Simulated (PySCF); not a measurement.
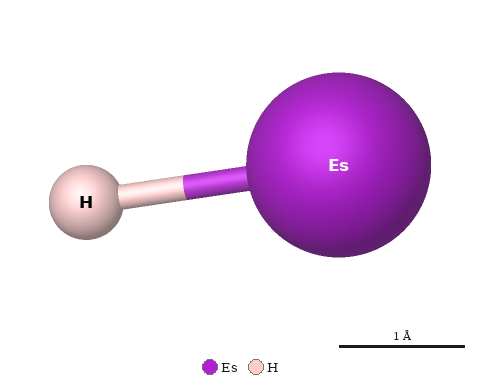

A diatomic species, drawn at its PBE0/cc-pVDZ-DK/X2C (UKS) bond length. Charge 0, quintet. Singly occupied orbitals: π↑↑ σ↑ φ↑. Program: PySCF 2.14.0; spin-free X2C-1e, Gaussian nucleus.

Give the equilibrium distance, the harmonic wavenumber and the dissociation energy to ground-configuration atoms with HF/cc-pVDZ-DK/X2C (UHF); MP2/cc-pVDZ-DK/X2C (UHF); PBE/cc-pVDZ-DK/X2C (UKS); PBE0/cc-pVDZ-DK/X2C (UKS); revPBE/cc-pVDZ-DK/X2C (UKS).

The species is EsH.

| level | r_e (Å) | ω_e (cm⁻¹) | D_e (eV) |
| --- | --- | --- | --- |
| HF/cc-pVDZ-DK/X2C (UHF) | 2.158 | 1205 | 0.92 |
| MP2/cc-pVDZ-DK/X2C (UHF) | 2.041 | 1262 | 0.84 |
| PBE/cc-pVDZ-DK/X2C (UKS) | 2.069 | 1188 | 1.38 |
| PBE0/cc-pVDZ-DK/X2C (UKS) | 2.077 | 1214 | 1.36 |
| revPBE/cc-pVDZ-DK/X2C (UKS) | 2.080 | 1175 | 1.39 |
